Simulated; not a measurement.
# Na on Nb(110): change of the work function, part 2 of 3

How does Na on the hollow site change the work function of Nb(110) as the layer fills?

Plane-wave DFT, PBE, built-in PAW.

So far, work function, upper face (eV): step 2 (the clean slab) 4.49.

## Step 3: The covered slab, k-mesh 4×4×1, coverage 0.111 ML

System of this step: Na/Nb(110). The cell holds 37 atoms: 36 Nb and 1 Na. Its edges and angles: a = 8.574 Å, b = 8.574 Å, c = 27.953 Å, α = 90.0°, β = 90.0°, γ = 70.5°. Vacuum lies along c.

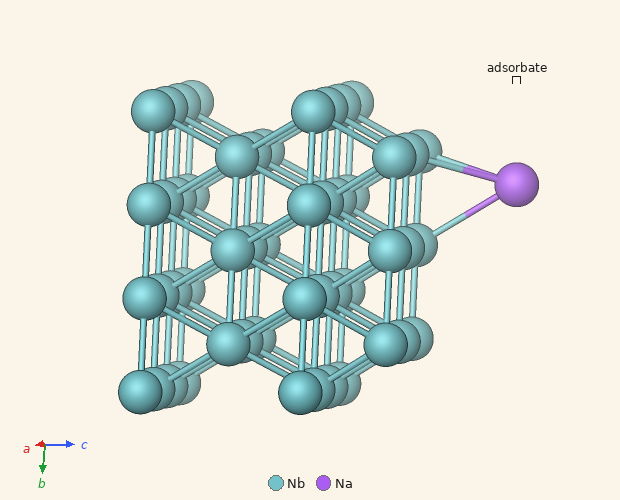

The cell of this step (niobium teal, sodium purple). Some periodic images of atoms are drawn too.

The clean slab as it ended is repeated in the plane and the adsorbate is set on one face; the cell's size fixes the coverage, and the k-mesh shrinks with it to keep the sampling density about even. Adsorbate and upper layers relax, since the dipole depends on the height.

input.yaml reads:

```yaml
crystal:
  lattice:
    - [7.0003571337, -4.95, 0.0]
    - [7.0003571337, 4.95, 0.0]
    - [0.0, 0.0, 27.9525259712]
  atoms:
    - { symbol: Nb, position: [0.0, 0.0, 0.3219744795] }
    - { symbol: Nb, position: [0.1666666667, 0.1666666667, 0.4054536034] }
    - { symbol: Nb, position: [0.0, 0.0, 0.4899764481] }
    - { symbol: Nb, position: [0.1666666667, 0.1666666667, 0.5704896326] }
    - { symbol: Nb, position: [0.0, 0.3333333333, 0.3219744795] }
    - { symbol: Nb, position: [0.1666666667, 0.5, 0.4054536034] }
    - { symbol: Nb, position: [0.0, 0.3333333333, 0.4899764481] }
    - { symbol: Nb, position: [0.1666666667, 0.5, 0.5704896326] }
    - { symbol: Nb, position: [0.0, 0.6666666667, 0.3219744795] }
    - { symbol: Nb, position: [0.1666666667, 0.8333333333, 0.4054536034] }
    - { symbol: Nb, position: [0.0, 0.6666666667, 0.4899764481] }
    - { symbol: Nb, position: [0.1666666667, 0.8333333333, 0.5704896326] }
    - { symbol: Nb, position: [0.3333333333, 0.0, 0.3219744795] }
    - { symbol: Nb, position: [0.5, 0.1666666667, 0.4054536034] }
    - { symbol: Nb, position: [0.3333333333, 0.0, 0.4899764481] }
    - { symbol: Nb, position: [0.5, 0.1666666667, 0.5704896326] }
    - { symbol: Nb, position: [0.3333333333, 0.3333333333, 0.3219744795] }
    - { symbol: Nb, position: [0.5, 0.5, 0.4054536034] }
    - { symbol: Nb, position: [0.3333333333, 0.3333333333, 0.4899764481] }
    - { symbol: Nb, position: [0.5, 0.5, 0.5704896326] }
    - { symbol: Nb, position: [0.3333333333, 0.6666666667, 0.3219744795] }
    - { symbol: Nb, position: [0.5, 0.8333333333, 0.4054536034] }
    - { symbol: Nb, position: [0.3333333333, 0.6666666667, 0.4899764481] }
    - { symbol: Nb, position: [0.5, 0.8333333333, 0.5704896326] }
    - { symbol: Nb, position: [0.6666666667, 0.0, 0.3219744795] }
    - { symbol: Nb, position: [0.8333333333, 0.1666666667, 0.4054536034] }
    - { symbol: Nb, position: [0.6666666667, 0.0, 0.4899764481] }
    - { symbol: Nb, position: [0.8333333333, 0.1666666667, 0.5704896326] }
    - { symbol: Nb, position: [0.6666666667, 0.3333333333, 0.3219744795] }
    - { symbol: Nb, position: [0.8333333333, 0.5, 0.4054536034] }
    - { symbol: Nb, position: [0.6666666667, 0.3333333333, 0.4899764481] }
    - { symbol: Nb, position: [0.8333333333, 0.5, 0.5704896326] }
    - { symbol: Nb, position: [0.6666666667, 0.6666666667, 0.3219744795] }
    - { symbol: Nb, position: [0.8333333333, 0.8333333333, 0.4054536034] }
    - { symbol: Nb, position: [0.6666666667, 0.6666666667, 0.4899764481] }
    - { symbol: Nb, position: [0.8333333333, 0.8333333333, 0.5704896326] }
    - { symbol: Na, position: [0.28, 0.28, 0.6780255205] }
kpoints:
  mp_grid: { grid: [4, 4, 1] }
hamiltonian:
  xc: pbe
scf:
  occupations: { method: fermi_dirac, width: 0.1 }
  convergence: { dr2_threshold: 1.0e-08 }
efield:
  axis: 3
  dipole_correction: true
  ramp_position: 0.97
  ramp_width: 0.06
relax:
  f_tol: 0.02
  max_steps: 60
  constraints:
    - { sites: [0, 1, 4, 5, 8, 9, 12, 13, 16, 17, 20, 21, 24, 25, 28, 29, 32, 33] }
output:
  write_potential: true
  write_density: true
  volumetric_format: npy
```

The run is started by

```sh
dft run input.yaml --threads 4 --pin off --max-ram 16384MiB --backend cpu --events-out ev --progress --plain --runs-dir out
```

Numbers of over 12 decimals in the logs are rounded to 6 here.

What it wrote:

```text
[...]
Crystal: 37 atoms, lattice volume = 1937.209 Å³
Basis set: ecut = 420 eV, 37863 PW (Γ), exchange–correlation on 120×120×384 points (8 copies of the dense FFT grid, shifted against one another)
Bands: 287, of which v1, the nominal top of the filled ones, is band 239 counted from 1 (238 counted from 0)
Symmetry: 2 space group operations
[...]
k-points: 7 of 16 (time reversal used)
[...]
SCF iter   1: F=—  HF=-165353.059530 eV  |F-HF|=—  |Δ(HF+E_count)|=         —  Δρ=9.09e-3  dr2=2.73e1  ethr=1.77e-3  p=0.741 e·Å  D=6.93e-2 V/Å  ΔV_dip=-1.94 eV  dr2_dipole=8.74e-2  V_vac-E_F(+/−)=2.94/4.88 eV  ⟨swp⟩=11.4  Hψ=9892  notcnv=0
[...]
SCF iter   9: F=-165352.143602 eV  HF=-165352.143602 eV  |F-HF|=1.83e-8  |Δ(HF+E_count)|=   1.23e-7  Δρ=4.55e-7  dr2=6.23e-9  ethr=2.10e-12  p=0.674 e·Å  D=6.29e-2 V/Å  ΔV_dip=-1.76 eV  dr2_dipole=1.04e-10  V_vac-E_F(+/−)=2.77/4.53 eV  ⟨swp⟩=11.1  Hψ=14448  notcnv=0
SCF 1 converged in 9 iterations: F = -165352.143602 eV  dr2 = 6.23e-9
[...]
relax step   1: F+E_penalty+E_count = -165352.14360244 eV  Δ(F+E_penalty+E_count) = +0.000e0 eV  max|allowed force component| = 3.227e-1 eV/Å  Δτ_max = 0.0000 Å  (9 SCF iters, accepted)
[...]
SCF iter   9: F=-165352.140188 eV  HF=-165352.140188 eV  |F-HF|=7.92e-9  |Δ(HF+E_count)|=   4.30e-8  Δρ=2.68e-7  dr2=2.63e-9  ethr=2.10e-12  p=0.632 e·Å  D=5.91e-2 V/Å  ΔV_dip=-1.65 eV  dr2_dipole=3.85e-13  V_vac-E_F(+/−)=2.88/4.53 eV  ⟨swp⟩=10.9  Hψ=13828  notcnv=0
SCF 2 converged in 9 iterations: F = -165352.140188 eV  dr2 = 2.63e-9
relax step   2: F+E_penalty+E_count = -165352.14018796 eV  Δ(F+E_penalty+E_count) = +3.414e-3 eV  max|allowed force component| = 2.501e-1 eV/Å  Δτ_max = 0.0926 Å  (9 SCF iters, rejected (line search))
SCF iter   1: F=—  HF=-165352.183145 eV  |F-HF|=—  |Δ(HF+E_count)|=         —  Δρ=2.16e-3  dr2=1.79e-1  ethr=3.80e-4  p=0.632 e·Å  D=5.91e-2 V/Å  ΔV_dip=-1.65 eV  dr2_dipole=1.07e-3  V_vac-E_F(+/−)=2.88/4.53 eV  ⟨swp⟩=3.0  Hψ=3523  notcnv=0
[...]
SCF iter   9: F=-165352.165871 eV  HF=-165352.165871 eV  |F-HF|=7.04e-9  |Δ(HF+E_count)|=   2.17e-8  Δρ=2.47e-7  dr2=2.29e-9  ethr=2.10e-12  p=0.653 e·Å  D=6.10e-2 V/Å  ΔV_dip=-1.70 eV  dr2_dipole=3.19e-10  V_vac-E_F(+/−)=2.82/4.53 eV  ⟨swp⟩=10.3  Hψ=13311  notcnv=0
SCF 3 converged in 9 iterations: F = -165352.165871 eV  dr2 = 2.29e-9
relax step   3: F+E_penalty+E_count = -165352.16587075 eV  Δ(F+E_penalty+E_count) = -2.227e-2 eV  max|allowed force component| = 2.501e-1 eV/Å  Δτ_max = 0.0452 Å  (9 SCF iters, accepted)
[...]
relax step   4: F+E_penalty+E_count = -165352.18462285 eV  Δ(F+E_penalty+E_count) = -1.875e-2 eV  max|allowed force component| = 9.536e-2 eV/Å  Δτ_max = 0.1000 Å  (8 SCF iters, accepted)
[...]
relax step   5: F+E_penalty+E_count = -165352.18888679 eV  Δ(F+E_penalty+E_count) = -4.264e-3 eV  max|allowed force component| = 3.654e-2 eV/Å  Δτ_max = 0.0777 Å  (8 SCF iters, accepted)
[...]
relax step   6: F+E_penalty+E_count = -165352.19120794 eV  Δ(F+E_penalty+E_count) = -2.321e-3 eV  max|allowed force component| = 3.265e-2 eV/Å  Δτ_max = 0.0769 Å  (7 SCF iters, accepted)
[...]
relax step   7: F+E_penalty+E_count = -165352.19517712 eV  Δ(F+E_penalty+E_count) = -3.969e-3 eV  max|allowed force component| = 2.844e-2 eV/Å  Δτ_max = 0.1911 Å  (8 SCF iters, accepted)
[...]
relax step   8: F+E_penalty+E_count = -165352.19729286 eV  Δ(F+E_penalty+E_count) = -2.116e-3 eV  max|allowed force component| = 3.299e-2 eV/Å  Δτ_max = 0.1952 Å  (8 SCF iters, accepted)
[...]
relax step   9: F+E_penalty+E_count = -165352.19790964 eV  Δ(F+E_penalty+E_count) = -6.168e-4 eV  max|allowed force component| = 2.710e-2 eV/Å  Δτ_max = 0.1950 Å  (8 SCF iters, accepted)
SCF iter   1: F=—  HF=-165352.198101 eV  |F-HF|=—  |Δ(HF+E_count)|=         —  Δρ=3.18e-4  dr2=1.77e-3  ethr=8.94e-7  p=0.592 e·Å  D=5.53e-2 V/Å  ΔV_dip=-1.55 eV  dr2_dipole=8.73e-6  V_vac-E_F(+/−)=2.98/4.53 eV  ⟨swp⟩=3.1  Hψ=4497  notcnv=0
[...]
SCF iter   6: F=-165352.198243 eV  HF=-165352.198243 eV  |F-HF|=3.22e-8  |Δ(HF+E_count)|=   7.52e-8  Δρ=6.21e-7  dr2=9.18e-9  ethr=2.10e-12  p=0.593 e·Å  D=5.54e-2 V/Å  ΔV_dip=-1.55 eV  dr2_dipole=1.02e-10  V_vac-E_F(+/−)=2.98/4.53 eV  ⟨swp⟩=9.4  Hψ=15442  notcnv=0
SCF 10 converged in 6 iterations: F = -165352.198243 eV  dr2 = 9.18e-9
relax step  10: F+E_penalty+E_count = -165352.19824312 eV  Δ(F+E_penalty+E_count) = -3.335e-4 eV  max|allowed force component| = 1.378e-2 eV/Å  Δτ_max = 0.0141 Å  (6 SCF iters, accepted)
NSCF: frozen V_eff on 7 k-points
the band table was solved once a step of the walk had ended and its energy, with any forces and stress, was formed, with the checks that follow a solve (7300 applications of the Hamiltonian). They found nothing against the state; the energy, forces and stress were not computed again (output.eigenvalues in the input reference)
SCF converged after 6 iterations
Free energy (F): -165352.198243 eV
[...]
Internal energy: -165350.623800 eV  (E = F + TS)
E sigma→0 (E₀):  -165351.411022 eV
Entropy (-TS):   -1.574443 eV (-42.553 meV/atom)
Fermi energy:    3.687962 eV
Dipole field:    D = 0.055430 V/Å  (p = 0.593418 e·Å, saw-weighted, corrected)
Work function:   Φ+ = 2.9779 eV   Φ− = 4.5273 eV
[...]
--- Forces (eV/Å), atoms counted from 1 ---
  atom   1  Nb     0.00283010     0.00000000     0.33897459
  atom   2  Nb    -0.00068159     0.00000000    -0.32899296
  atom   3  Nb    -0.01378452     0.00000000    -0.00567188
  atom   4  Nb     0.00370917     0.00000000     0.00430815
  atom   5  Nb    -0.00259022     0.00047399     0.33930841
  atom   6  Nb     0.00369680    -0.02382364    -0.35743919
  atom   7  Nb    -0.01057825     0.01020075     0.00148159
  atom   8  Nb     0.00348871     0.00902141    -0.00140373
  atom   9  Nb    -0.00039545    -0.00741593     0.33606296
  atom  10  Nb     0.02318479    -0.00596899    -0.32537252
  atom  11  Nb    -0.00395537     0.00835861     0.00387195
  atom  12  Nb     0.00777264     0.00159054    -0.00388399
  atom  13  Nb    -0.00259022    -0.00047399     0.33930841
  atom  14  Nb     0.00369680     0.02382364    -0.35743919
  atom  15  Nb    -0.01057825    -0.01020075     0.00148159
  atom  16  Nb     0.00348871    -0.00902141    -0.00140373
  atom  17  Nb     0.00001951     0.00000000     0.33287152
  atom  18  Nb     0.00809314     0.00000000    -0.33040806
  atom  19  Nb    -0.01365027     0.00000000    -0.00410139
  atom  20  Nb     0.01370802     0.00000000     0.00452100
  atom  21  Nb     0.00290296     0.00036034     0.33931055
  atom  22  Nb    -0.01690070     0.00716829    -0.32422064
  atom  23  Nb    -0.01233840    -0.00340739     0.00680887
  atom  24  Nb     0.00312540    -0.00388208     0.00142196
  atom  25  Nb    -0.00039545     0.00741593     0.33606296
  atom  26  Nb     0.02318479     0.00596899    -0.32537252
  atom  27  Nb    -0.00395537    -0.00835861     0.00387195
  atom  28  Nb     0.00777264    -0.00159054    -0.00388399
  atom  29  Nb     0.00290296    -0.00036034     0.33931055
  atom  30  Nb    -0.01690070    -0.00716829    -0.32422064
  atom  31  Nb    -0.01233840     0.00340739     0.00680887
  atom  32  Nb     0.00312540     0.00388208     0.00142196
  atom  33  Nb    -0.00311393     0.00000000     0.33823898
  atom  34  Nb     0.00310018     0.00000000    -0.37376106
  atom  35  Nb    -0.00088275     0.00000000    -0.00730440
  atom  36  Nb     0.00617302     0.00000000    -0.00266533
  atom  37  Na    -0.00020581     0.00000000     0.00208966
  max |Σ_I F_I| component: 1.40e-4 eV/Å
--- Band table (eV; the first three rows and the last of 7) ---
  k-point 0: bands = [... 235 lower, 3.8881, 3.8931, 3.9002, 3.9413, 3.9416, 3.9457, 4.0103, 4.0106, ... 44 higher]
  k-point 1: bands = [... 235 lower, 3.6633, 3.6830, 3.6956, 3.7590, 3.7851, 3.8216, 3.8484, 3.8621, ... 44 higher]
  k-point 2: bands = [... 235 lower, 3.5014, 3.5064, 3.5153, 3.6453, 3.6549, 3.7787, 3.7978, 3.8479, ... 44 higher]
  k-point 6: bands = [... 235 lower, 3.4736, 3.5535, 3.5601, 3.5646, 3.6297, 3.6586, 3.6610, 3.6629, ... 44 higher]
--- Relaxed structure (10 steps of the walk, 9 accepted, 0 SCFs on fresh bases) ---
  F+E_penalty+E_count = -165352.19824312 eV   max|allowed force component| = 1.378e-2 eV/Å
  atoms:
    - { symbol: Nb, position: [0.0, 0.0, 0.321974] }
    - { symbol: Nb, position: [0.166667, 0.166667, 0.405454] }
    - { symbol: Nb, position: [-0.000321272, -0.000321272, 0.489891] }
    - { symbol: Nb, position: [0.166452, 0.166452, 0.570926] }
    - { symbol: Nb, position: [2.7755575615628914e-17, 0.333333, 0.321974] }
    - { symbol: Nb, position: [0.1666666667, 0.5, 0.405454] }
    - { symbol: Nb, position: [8.513727114572989e-5, 0.333155, 0.489980] }
    - { symbol: Nb, position: [0.165556, 0.501154, 0.569985] }
    - { symbol: Nb, position: [5.551115123125783e-17, 0.666667, 0.321974] }
    - { symbol: Nb, position: [0.166667, 0.833333, 0.405454] }
    - { symbol: Nb, position: [-0.000572313, 0.667409, 0.489316] }
    - { symbol: Nb, position: [0.165822, 0.832256, 0.571120] }
    - { symbol: Nb, position: [0.333333, 2.7755575615628914e-17, 0.321974] }
    - { symbol: Nb, position: [0.5, 0.1666666667, 0.405454] }
    - { symbol: Nb, position: [0.333155, 8.513727114572989e-5, 0.489980] }
    - { symbol: Nb, position: [0.501154, 0.165556, 0.569985] }
    - { symbol: Nb, position: [0.3333333333, 0.3333333333, 0.321974] }
    - { symbol: Nb, position: [0.500000, 0.500000, 0.405454] }
    - { symbol: Nb, position: [0.333522, 0.333522, 0.489864] }
    - { symbol: Nb, position: [0.500078, 0.500078, 0.570893] }
    - { symbol: Nb, position: [0.3333333333, 0.666667, 0.321974] }
    - { symbol: Nb, position: [0.500000, 0.833333, 0.405454] }
    - { symbol: Nb, position: [0.333603, 0.667069, 0.489954] }
    - { symbol: Nb, position: [0.500654, 0.834364, 0.571077] }
    - { symbol: Nb, position: [0.666667, 5.551115123125783e-17, 0.321974] }
    - { symbol: Nb, position: [0.833333, 0.166667, 0.405454] }
    - { symbol: Nb, position: [0.667409, -0.000572313, 0.489316] }
    - { symbol: Nb, position: [0.832256, 0.165822, 0.571120] }
    - { symbol: Nb, position: [0.666667, 0.3333333333, 0.321974] }
    - { symbol: Nb, position: [0.833333, 0.500000, 0.405454] }
    - { symbol: Nb, position: [0.667069, 0.333603, 0.489954] }
    - { symbol: Nb, position: [0.834364, 0.500654, 0.571077] }
    - { symbol: Nb, position: [0.6666666667, 0.6666666667, 0.321974] }
    - { symbol: Nb, position: [0.833333, 0.833333, 0.405454] }
    - { symbol: Nb, position: [0.667173, 0.667173, 0.489890] }
    - { symbol: Nb, position: [0.833263, 0.833263, 0.571165] }
    - { symbol: Na, position: [0.333849, 0.333849, 0.670771] }
```

Elapsed: 27 min, on 4 threads of Arm Neoverse V1, shared host; peak memory 9.9 GiB.

Relaxation path:

```csv
step,energy less that of the first step (eV),largest force component (eV/Å)
1,0.0000,0.3227
2,0.0034,0.2501
3,-0.0223,0.2501
4,-0.0410,0.0954
5,-0.0453,0.0365
6,-0.0476,0.0326
7,-0.0516,0.0284
8,-0.0537,0.0330
9,-0.0543,0.0271
10,-0.0546,0.0138
```

Relaxation step 2 was tried and not accepted.

The run keeps the 2 symmetry operations that it works with, so distortions that break them were not tested.

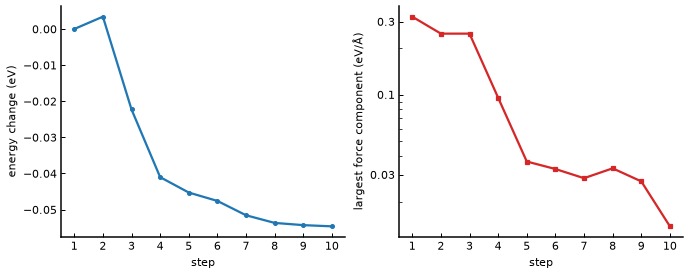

Energy and largest force along the relaxation.

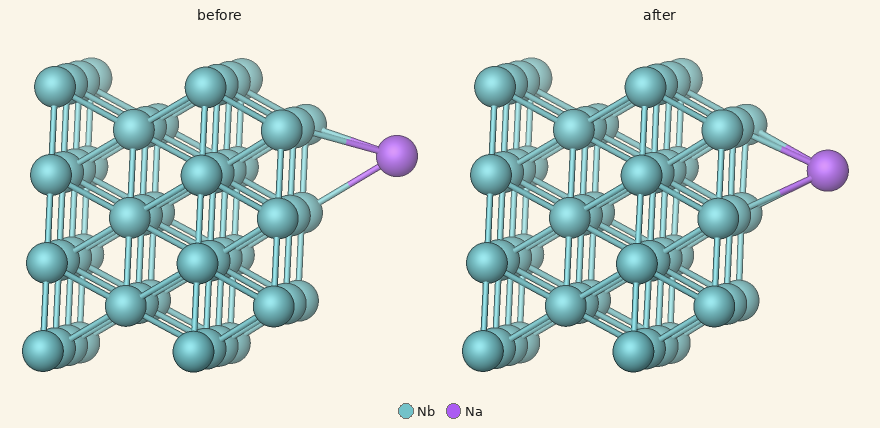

The structure before and after the relaxation, drawn at the same scale.

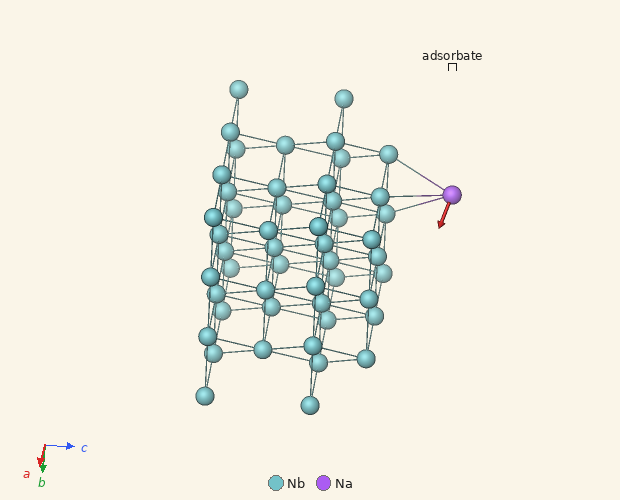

Displacements in the relaxation, exaggerated; the longest in the cell stands for 0.78 Å. Some periodic images of atoms are drawn too.

The atoms that moved most (Å):

```csv
atom,dx,dy,dz,length
Na37,0.754,0.000,-0.203,0.781
Nb12,-0.013,-0.001,0.018,0.022
Nb28,-0.013,0.001,0.018,0.022
Nb24,0.012,0.002,0.016,0.020
Nb32,0.012,-0.002,0.016,0.020
Nb27,0.001,-0.007,-0.018,0.020
Nb11,0.001,0.007,-0.018,0.020
Nb36,-0.001,0.000,0.019,0.019
```

The relaxed structure:

```cif
data_structure
_symmetry_space_group_name_H-M 'P 1'
_symmetry_Int_Tables_number 1
_cell_length_a 8.5737
_cell_length_b 8.5737
_cell_length_c 27.9525
_cell_angle_alpha 90.000
_cell_angle_beta 90.000
_cell_angle_gamma 70.529
_cell_volume 1937.21
loop_
_atom_site_label
_atom_site_type_symbol
_atom_site_fract_x
_atom_site_fract_y
_atom_site_fract_z
_atom_site_occupancy
Nb1 Nb 0.00000 0.00000 0.32197 1
Nb2 Nb 0.16667 0.16667 0.40545 1
Nb3 Nb 0.99968 0.99968 0.48989 1
Nb4 Nb 0.16645 0.16645 0.57093 1
Nb5 Nb 0.00000 0.33333 0.32197 1
Nb6 Nb 0.16667 0.50000 0.40545 1
Nb7 Nb 0.00009 0.33316 0.48998 1
Nb8 Nb 0.16556 0.50115 0.56999 1
Nb9 Nb 0.00000 0.66667 0.32197 1
Nb10 Nb 0.16667 0.83333 0.40545 1
Nb11 Nb 0.99943 0.66741 0.48932 1
Nb12 Nb 0.16582 0.83226 0.57112 1
Nb13 Nb 0.33333 0.00000 0.32197 1
Nb14 Nb 0.50000 0.16667 0.40545 1
Nb15 Nb 0.33316 0.00009 0.48998 1
Nb16 Nb 0.50115 0.16556 0.56999 1
Nb17 Nb 0.33333 0.33333 0.32197 1
Nb18 Nb 0.50000 0.50000 0.40545 1
Nb19 Nb 0.33352 0.33352 0.48986 1
Nb20 Nb 0.50008 0.50008 0.57089 1
Nb21 Nb 0.33333 0.66667 0.32197 1
Nb22 Nb 0.50000 0.83333 0.40545 1
Nb23 Nb 0.33360 0.66707 0.48995 1
Nb24 Nb 0.50065 0.83436 0.57108 1
Nb25 Nb 0.66667 0.00000 0.32197 1
Nb26 Nb 0.83333 0.16667 0.40545 1
Nb27 Nb 0.66741 0.99943 0.48932 1
Nb28 Nb 0.83226 0.16582 0.57112 1
Nb29 Nb 0.66667 0.33333 0.32197 1
Nb30 Nb 0.83333 0.50000 0.40545 1
Nb31 Nb 0.66707 0.33360 0.48995 1
Nb32 Nb 0.83436 0.50065 0.57108 1
Nb33 Nb 0.66667 0.66667 0.32197 1
Nb34 Nb 0.83333 0.83333 0.40545 1
Nb35 Nb 0.66717 0.66717 0.48989 1
Nb36 Nb 0.83326 0.83326 0.57117 1
Na37 Na 0.33385 0.33385 0.67077 1
```

Numbers from this step:

```
energy at zero smearing        : -165351.4110 eV
work function, upper face      : 2.978 eV
work function, lower face      : 4.527 eV
dipole along the normal        : 0.5934 e·Å
step between the vacuum levels : -1.549 eV
```

Running mean over 2.333 Å of the planar mean; the ramp of the sawtooth is left out. Table of electron's electrostatic potential energy less the Fermi level by z:

```csv
z (Å),electron's electrostatic potential energy less the Fermi level (eV)
4,4.53
6,4.34
8,-5.89
10,-11.0
12,-10.8
14,-11.1
16,-11.1
18,1.97
20,2.79
22,2.98
24,2.98
```

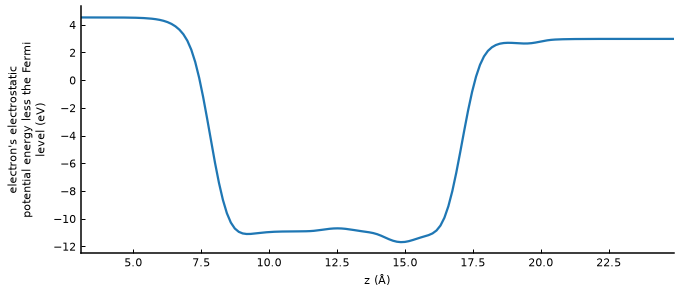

Electron's electrostatic potential energy less the Fermi level against z.

The relaxation took 10 steps and lowered the energy by 0.055 eV; the largest force on the free atoms ends at 0.014 eV/Å.

The covered face has 2.98 eV, -1.51 eV against the clean one; the bare back face has moved by -0.00 eV, a measure of how thin the slab is.

(Continued in part 3 of 3.)

[Logs are printed without paths, hosts, clocks, repeated set-up lines and the standing remarks that a program may print on its own settings, such as how far it seeks lower states.]

[Hosts, paths, dates, database ids (printed as entryN), source tags and the programs' standing remarks are cut or masked in the printed files.]

[Maps of the electrostatic potential energy from the program leave out the sawtooth potential of an applied field or a dipole correction, so their vacuum need not be flat; planar profiles and work functions include it.]
